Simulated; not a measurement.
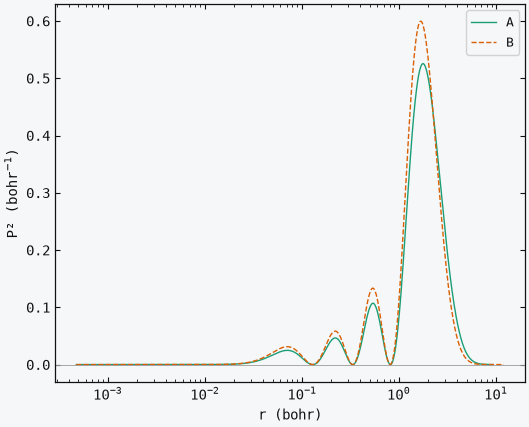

The Db⁺ ion was computed in two configurations: [Rn] 5f13 6d2 7s2 7p1; [Rn] 5f14 6d2 7s2. Theory: scalar-relativistic Kohn-Sham, r2SCAN, spin-unpolarised, spherical densities, finite nucleus (computed with the in-house radial solver).

The plot shows P² of the 6d orbital in both runs (large components where relativistic).

Assign A and B.

A is [Rn] 5f14 6d2 7s2 (⟨r⟩ = 2.28 bohr, eigenvalue −10.6 eV); B is [Rn] 5f13 6d2 7s2 7p1 (⟨r⟩ = 2.08 bohr, eigenvalue −14.5 eV). The orbital is smaller where the other electrons screen the nucleus less.

Time and hardware: two timed runs behind this took 0.2 s of wall time each, on one thread (processor not recorded).
